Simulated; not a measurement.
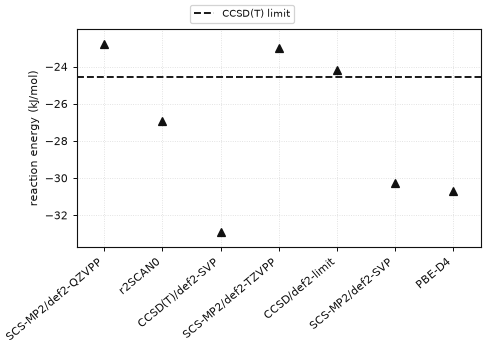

Electronic reaction energy of SiNH₂Cl (N[Si]Cl) [singlet] + CH₃ClOSi (ClC1O[SiH2]1) → SiCl₂ (Cl[Si]Cl) [singlet] + CH₅NOSi (NC1O[SiH2]1) (SMILES in brackets) at several levels (functionals in def2-TZVPP unless a basis is named), isolated molecules at PBE0-D4 triple-zeta geometries, minima by their frequencies, no zero-point or thermal terms. The line is frozen-core CCSD(T) at the basis limit (MP2 extrapolated from triple and quadruple zeta, plus CCSD(T) less MP2 in a smaller set). No dispersion term is added to r2SCAN0. The distance of SCS-MP2/def2-QZVPP, CCSD(T)/def2-SVP, SCS-MP2/def2-TZVPP and SCS-MP2/def2-SVP to the limit includes basis error.

### What do zero-point energy and temperature add?

Zero-point change 3.5 kJ/mol; at 298.15 K and 1 bar the CCSD(T) limit plus thermal terms gives an enthalpy of reaction of −21.1 and a free energy of −19.8 kJ/mol (harmonic PBE0-D4 modes, ideal gas).

### Which level comes closest to the line (CCSD(T) limit), and which misses most?

Closest CCSD/def2-limit (−24.2 kJ/mol), against −24.6 kJ/mol; farthest CCSD(T)/def2-SVP (−32.9 kJ/mol).
